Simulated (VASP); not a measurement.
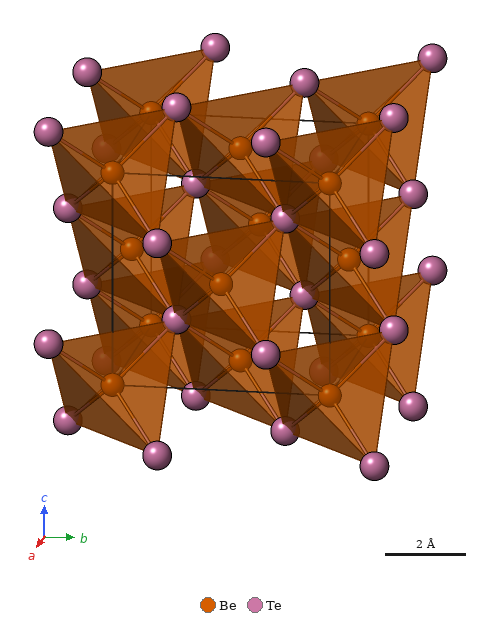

Figure 1. The structure (polyhedral view of the cell 4 times as large as that of the calculation, set on its symmetry axes, seen slightly off an axis; polyhedra are completed across the faces of the cell).

**Potential calculation, with input and output: BeTe**

The run: potential calculation of BeTe (F-43m, 2 atoms in the cell). Method and program: Kohn-Sham DFT of a periodic cell, LDA, VASP PAW LDA potentials, recommended, no spin polarisation (VASP 6.6.1).

The structure was built on a prototype by a generator; it need not be a known phase.

**INCAR**
```
SYSTEM = BeTe
ALGO     = Normal         ! electronic algorithm
EDIFF    = 1E-6           ! SCF threshold, eV
ENCUT    = 520            ! plane-wave cutoff, eV
ISIF     = 2              ! what is computed and relaxed
ISMEAR   = 0              ! smearing method
LASPH    = .True.         ! aspherical terms in the spheres
LCHARG   = .True.         ! write CHGCAR
LREAL    = .False.        ! projectors in reciprocal space
LVHAR    = .True.       
LWAVE    = .False.        ! write WAVECAR
NELM     = 80             ! most SCF steps
PREC     = Accurate       ! precision mode
SIGMA    = 0.02           ! smearing width, eV
```

**KPOINTS**
```
k-points
0
Gamma
  10 10 10
  0 0 0
```

**POSCAR**
```
BeTe                                    
1.0
    0.0000000000      2.7810241863      2.7810241863
    2.7810241863      0.0000000000      2.7810241863
    2.7810241863      2.7810241863     -0.0000000000
  Be              Te            
     1     1
Direct
     0.0000000000000000    0.0000000000000000    0.0000000000000000
     0.2500000000000000    0.2500000000000000    0.2500000000000000
```

Hardware: 1 thread of Intel Xeon @ 2.50GHz (Skylake/Cascade Lake), 64 GiB of memory available, shared host.

Launch command:
```bash
cat potpaw_LDA.64/Be/POTCAR potpaw_LDA.64/Te/POTCAR > POTCAR
mpirun -np 1 vasp_std > vasp.out
```

**OSZICAR**
```
N       E                     dE             d eps       ncg     rms          rms(c)
DAV:   1     0.204157476941E+02    0.20416E+02   -0.34624E+03   752   0.823E+02
DAV:   2    -0.827738297606E+01   -0.28693E+02   -0.27748E+02  1056   0.941E+01
DAV:   3    -0.893686684332E+01   -0.65948E+00   -0.65948E+00   928   0.205E+01
DAV:   4    -0.894066145827E+01   -0.37946E-02   -0.37946E-02  1072   0.179E+00
DAV:   5    -0.894067875431E+01   -0.17296E-04   -0.17296E-04   936   0.956E-02    0.446E+00
DAV:   6    -0.878095814482E+01    0.15972E+00   -0.21003E-01   760   0.209E+00    0.260E+00
DAV:   7    -0.872813217310E+01    0.52826E-01   -0.15771E-01   944   0.199E+00    0.476E-01
DAV:   8    -0.872725102905E+01    0.88114E-03   -0.58949E-03   776   0.508E-01    0.120E-01
DAV:   9    -0.872730152175E+01   -0.50493E-04   -0.17933E-04  1088   0.110E-01    0.284E-02
DAV:  10    -0.872730163962E+01   -0.11787E-06   -0.23524E-05   792   0.251E-02    0.141E-02
DAV:  11    -0.872730172317E+01   -0.83548E-07   -0.58162E-07   672   0.602E-03
   1 F= -.87273017E+01 E0= -.87273017E+01  d E =-.478743E-18
```

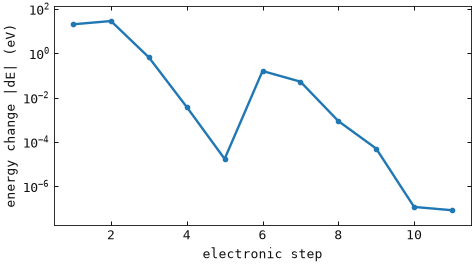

Figure 2. Convergence of the self-consistent field: energy change |dE| against the electronic step. It takes 11 electronic steps. The density is held fixed in the first few steps, and dE rises again when its update begins.

**Parts of OUTCAR**
```
SYSTEM = BeTe
   EDIFF = 1E-6
   ENCUT = 520
   ISIF = 2
   ISMEAR = 0
   LASPH = .True.
   LREAL = .False.
   NELM = 80
   PREC = Accurate

 ion  position               nearest neighbor table
   1  0.000  0.000  0.000-   2 2.41   2 2.41   2 2.41   2 2.41
   2  0.250  0.250  0.250-   1 2.41   1 2.41   1 2.41   1 2.41

  LATTYP: Found a face centered cubic cell.
 ALAT       =     5.5620483726

  Lattice vectors:

 A1 = (   0.0000000000,   2.7810241863,   2.7810241863)
 A2 = (   2.7810241863,   0.0000000000,   2.7810241863)
 A3 = (   2.7810241863,   2.7810241863,   0.0000000000)

Analysis of symmetry for initial positions (statically):
=====================================================================
 Subroutine PRICEL returns:
 Original cell was already a primitive cell.

 Routine SETGRP: Setting up the symmetry group for a
 face centered cubic supercell.

 Subroutine GETGRP returns: Found 24 space group operations
 (whereof 24 operations were pure point group operations)
 out of a pool of 48 trial point group operations.

The static configuration has the point symmetry T_d .

Analysis of symmetry for dynamics (positions and initial velocities):
=====================================================================
 Subroutine PRICEL returns:
 Original cell was already a primitive cell.

 Routine SETGRP: Setting up the symmetry group for a
 face centered cubic supercell.

 Subroutine GETGRP returns: Found 24 space group operations
 (whereof 24 operations were pure point group operations)
 out of a pool of 48 trial point group operations.

The dynamic configuration has the point symmetry T_d .

 Subroutine INISYM returns: Found 24 space group operations
 (whereof 24 operations are pure point group operations),
 and found     1 'primitive' translations

----------------------------------------------------------------------------------------

                                     Primitive cell

  volume of cell :      43.0174

  direct lattice vectors                    reciprocal lattice vectors
     0.000000000  2.781024186  2.781024186    -0.179789878  0.179789878  0.179789878
     2.781024186  0.000000000  2.781024186     0.179789878 -0.179789878  0.179789878
     2.781024186  2.781024186  0.000000000     0.179789878  0.179789878 -0.179789878

  length of vectors
     3.932962122  3.932962122  3.932962122     0.311405204  0.311405204  0.311405204

  position of ions in fractional coordinates (direct lattice)
     0.000000000  0.000000000  0.000000000
     0.250000000  0.250000000  0.250000000

  ion indices of the primitive-cell ions
   primitive index   ion index
                 1           1
                 2           2

----------------------------------------------------------------------------------------

 KPOINTS: k-points

Automatic generation of k-mesh.
 Grid dimensions read from file:
 generate k-points for:   10   10   10

 Generating k-lattice:

  Cartesian coordinates                     Fractional coordinates (reciprocal lattice)
    -0.017978988  0.017978988  0.017978988     0.100000000  0.000000000  0.000000000
     0.017978988 -0.017978988  0.017978988     0.000000000  0.100000000  0.000000000
     0.017978988  0.017978988 -0.017978988     0.000000000  0.000000000  0.100000000

  Length of vectors
     0.031140520  0.031140520  0.031140520

  Shift w.r.t. Gamma in fractional coordinates (k-lattice)
     0.000000000  0.000000000  0.000000000

 Subroutine IBZKPT returns following result:
 ===========================================

 Found     47 irreducible k-points:

 Following reciprocal coordinates:
            Coordinates               Weight
  0.000000  0.000000  0.000000      1.000000
  0.100000  0.000000  0.000000      8.000000
  0.200000  0.000000  0.000000      8.000000
  0.300000  0.000000  0.000000      8.000000
  0.400000  0.000000  0.000000      8.000000
  0.500000  0.000000  0.000000      4.000000
  0.100000  0.100000  0.000000      6.000000
  0.200000  0.100000  0.000000     24.000000
  0.300000  0.100000  0.000000     24.000000
  0.400000  0.100000  0.000000     24.000000
  0.500000  0.100000  0.000000     24.000000
 -0.400000  0.100000  0.000000     24.000000
 -0.300000  0.100000  0.000000     24.000000
 -0.200000  0.100000  0.000000     24.000000
 -0.100000  0.100000  0.000000     12.000000
  0.200000  0.200000  0.000000      6.000000
  0.300000  0.200000  0.000000     24.000000
  0.400000  0.200000  0.000000     24.000000
  0.500000  0.200000  0.000000     24.000000
 -0.400000  0.200000  0.000000     24.000000
 -0.300000  0.200000  0.000000     24.000000
 -0.200000  0.200000  0.000000     12.000000
  0.300000  0.300000  0.000000      6.000000
  0.400000  0.300000  0.000000     24.000000
 [... further k-points ...]
   k-points           NKPTS =     47   k-points in BZ     NKDIM =     47   number of bands    NBANDS=      8
   number of dos      NEDOS =    301   number of ions     NIONS =      2
   total plane-waves  NPLWV =  27000
   dimension x,y,z NGX =    30 NGY =   30 NGZ =   30
   dimension x,y,z NGXF=    60 NGYF=   60 NGZF=   60
   ions per type =               1   1
   NGX,Y,Z   is equivalent  to a cutoff of  12.68, 12.68, 12.68 a.u.
   NGXF,Y,Z  is equivalent  to a cutoff of  25.36, 25.36, 25.36 a.u.
 SYSTEM =  BeTe
   PREC   = accura    normal or accurate (medium, high low for compatibility)
   ISTART =      0    job   : 0-new  1-cont  2-samecut
   ICHARG =      2    charge: 1-file 2-atom 10-const
   ISPIN  =      1    spin polarized calculation?
   LNONCOLLINEAR =      F non collinear calculations
   LSORBIT =      F    spin-orbit coupling
   LASPH  =      T    aspherical Exc in radial PAW
   ENCUT  =  520.0 eV  38.22 Ry    6.18 a.u.   7.31  7.31  7.31*2*pi/ulx,y,z
   NELM   =     80;   NELMIN=  2; NELMDL= -5     # of ELM steps
   EDIFF  = 0.1E-05   stopping-criterion for ELM
   LREAL  =      F    real-space projection
   EDIFFG = 0.1E-04   stopping-criterion for IOM
   NSW    =      0    number of steps for IOM
   IBRION =     -1    ionic relax: 0-MD 1-quasi-New 2-CG
   NFREE  =      0    steps in history (QN), initial steepest desc. (CG)
   ISIF   =      2    stress and relaxation
   ISYM   =      2    0-nonsym 1-usesym 2-fastsym
   POTIM  = 0.5000    time-step for ionic-motion
   TEBEG  =    0.0;   TEEND  =   0.0 temperature during run
   PSTRESS=    0.0 pullay stress
   NELECT =       8.0000    total number of electrons
   NUPDOWN=      -1.0000    fix difference up-down
   EMIN   =  10.00;   EMAX   =-10.00  energy-range for DOS
   EFERMI =   0.00;   METHOD = LEGACY
   ISMEAR =     0;   SIGMA  =   0.02  broadening in eV -4-tet -1-fermi 0-gaus
   EFERMI_NEDOS =   21; number of points for ismear=-14 and -15
   IALGO  =     38    algorithm
   IMIX   =      4    mixing-type and parameters
     AMIX     =   0.40;   BMIX     =  1.00
     AMIX_MAG =   1.60;   BMIX_MAG =  1.00
  volume/ion in A,a.u.               =      21.51       145.15
  Fermi-wavevector in a.u.,A,eV,Ry     =   0.934451  1.765857 11.880600  0.873199
  Thomas-Fermi vector in A             =   2.061258
   LORBIT       =      0    0 simple, 1 ext, 2 COOP (PROOUT), +10 PAW based schemes
   GGA     = CA    functional components
   LHFCALC =     F    Hartree Fock is set to
   AEXX    =    0.0000 exact exchange contribution
   IVDW    =     0    specifies the selected vdW correction
   LEPSILON=     F    determine dielectric tensor
   LRPA    =     F    only Hartree local field effects (RPA)
 non-spin polarized calculation
 Gauss-broadening in eV      SIGMA  =   0.02
  energy-cutoff  :      520.00
  volume of cell :       43.02
 maximum number of plane-waves:      1185
 NGX is ok and might be reduce to    30
   NGX = 15   NGY = 15   NGZ = 15

 number of electron       7.9999999 magnetization

 Free energy of the ion-electron system (eV)
  ---------------------------------------------------
  ext. energy  EPLUGINS =         0.00000000
  ---------------------------------------------------
  free energy    TOTEN  =        -8.72730172 eV

  energy without entropy =       -8.72730172  energy(sigma->0) =       -8.72730172

 E-fermi :   5.4837     XC(G=0):  -9.4158     alpha+bet :-11.3888

 val. band max:        5.3707799369   @ k =   0.0000   0.0000   0.0000
 cond. band min:       7.1510235626   @ k =   0.5000   0.5000   0.0000
 fundamental gap:      1.7802436257
 Fermi energy:         5.4837216366

 k-point     1 :       0.0000    0.0000    0.0000
  band No.  band energies     occupation
      1      -7.1987      2.00000
      2       5.3708      2.00000
      3       5.3708      2.00000
      4       5.3708      2.00000
      5       8.9240      0.00000
      6       8.9240      0.00000
      7       8.9240      0.00000
      8       9.3715      0.00000

 k-point     2 :       0.1000    0.0000    0.0000
  band No.  band energies     occupation
      1      -7.0990      2.00000
      2       4.4072      2.00000
      3       5.2010      2.00000
      4       5.2010      2.00000
      5       8.9467      0.00000
      6       9.1683      0.00000
      7       9.1683      0.00000
      8      10.2470      0.00000

 k-point     3 :       0.2000    0.0000    0.0000
  band No.  band energies     occupation
      1      -6.8135      2.00000
      2       2.7340      2.00000
      3       4.8399      2.00000
      4       4.8399      2.00000
      5       8.8100      0.00000
      6       9.6458      0.00000
      7       9.6458      0.00000
      8      11.8227      0.00000

 k-point     4 :       0.3000    0.0000    0.0000
  band No.  band energies     occupation
      1      -6.3938      2.00000
      2       1.1762      2.00000
      3       4.4918      2.00000
      4       4.4918      2.00000
      5       8.6612      0.00000
      6       9.9248      0.00000
      7       9.9248      0.00000
      8      12.9306      0.00000

 k-point     5 :       0.4000    0.0000    0.0000
  band No.  band energies     occupation
      1      -5.9675      2.00000
      2       0.0337      2.00000
      3       4.2579      2.00000
      4       4.2579      2.00000
      5       8.5604      0.00000
      6       9.9383      0.00000
      7       9.9383      0.00000
      8      13.0629      0.00000

 [... the levels of 18 k-points are left out ...]

 k-point    24 :       0.4000    0.3000    0.0000
  band No.  band energies     occupation
      1      -5.7768      2.00000
      2       0.9840      2.00000
      3       2.7367      2.00000
      4       3.0200      2.00000
      5       7.7380      0.00000
      6       8.9789      0.00000
      7      13.0080      0.00000
      8      13.1771      0.00000

 [... further k-points ...]

------------------------ aborting loop because EDIFF is reached ----------------------------------------

  FORCE on cell =-STRESS in cart. coord.  units (eV):
  Direction    XX          YY          ZZ          XY          YZ          ZX
  --------------------------------------------------------------------------------------
  -------------------------------------------------------------------------------------
  Total        0.0028575      0.0028575      0.0028575     -0.0000000     -0.0000000     -0.0000000
  in kB        0.1064268      0.1064268      0.1064268     -0.0000000     -0.0000000     -0.0000000
  external PRESSURE =       0.1064268 kB  Pullay stress =       0.0000000 kB

 VOLUME and BASIS-vectors are now :
 -----------------------------------------------------------------------------
  energy-cutoff  :      520.00
  volume of cell :       43.02
      direct lattice vectors                 reciprocal lattice vectors
     0.000000000  2.781024186  2.781024186    -0.179789878  0.179789878  0.179789878
     2.781024186  0.000000000  2.781024186     0.179789878 -0.179789878  0.179789878
     2.781024186  2.781024186  0.000000000     0.179789878  0.179789878 -0.179789878

 POSITION                                       TOTAL-FORCE (eV/Angst)
 -----------------------------------------------------------------------------------
      0.00000      0.00000      0.00000        -0.000000     -0.000000     -0.000000
      1.39051      1.39051      1.39051         0.000000      0.000000      0.000000
 -----------------------------------------------------------------------------------
    total drift:                                0.000000      0.000000      0.000000

  FREE ENERGIE OF THE ION-ELECTRON SYSTEM (eV)
  ---------------------------------------------------
  free  energy   TOTEN  =        -8.7273017232 eV

  energy  without entropy=       -8.7273017232  energy(sigma->0) =       -8.72730172
```

**CONTCAR**
```
BeTe
   1.00000000000000
     0.0000000000000000    2.7810241862999998    2.7810241862999998
     2.7810241862999998    0.0000000000000000    2.7810241862999998
     2.7810241862999998    2.7810241862999998    0.0000000000000000
  Be              Te
     1     1
Direct
     0.0000000000000000    0.0000000000000000    0.0000000000000000
     0.2500000000000000    0.2500000000000000    0.2500000000000000

  0.00000000E+00  0.00000000E+00  0.00000000E+00
  0.00000000E+00  0.00000000E+00  0.00000000E+00
```

**Summary**

```csv
quantity,value
outcome,converged
space group (tolerance 0.01 Å),F-43m (216)
electrons treated,8
free energy,−8.7273 eV
Fermi energy of the self-consistent step,5.484 eV
gap on the k-point mesh,1.78 eV
pressure,0.01 GPa
largest force (length of the vector),under 0.001 eV/Å
wall time,16 s
peak memory,0.15 GiB
```
